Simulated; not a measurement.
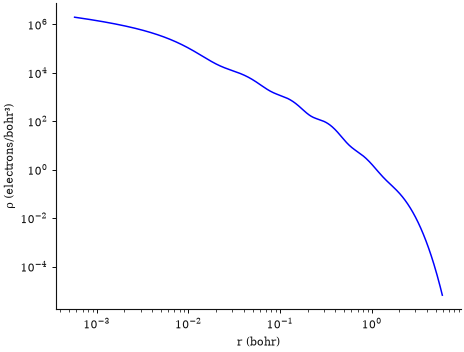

System: the radium ion Ra²⁺, configuration [Rn]. The calculation used the in-house radial solver at this level: Dirac Kohn-Sham, Slater X-alpha with alpha = 0.65, spin-unpolarised, spherical densities, finite nucleus.

The plot shows the electron density ρ(r) on a logarithmic scale.

Describe it and give its main numbers.

Answer. The density falls from 2.0×10⁶ electrons/bohr³ at the inner end (r = 0.00057 bohr) to 0.001 at r = 3.96 bohr, a common measure of the size of an atom or ion. The highest occupied orbital, 6p3/2 (⟨r⟩ = 2.15 bohr, −25.7 eV), is also the most diffuse and sets the fall-off far out: over the last part drawn ln ρ falls by 2.6 per bohr, against 2√(−2ε) = 2.7 for the pure exponential. The steps in the slope mark the shells; the radial density has its minima at 0.019, 0.080 and 0.22 bohr.

Time and hardware: the run behind this took 0.22 s on one thread (processor not recorded).
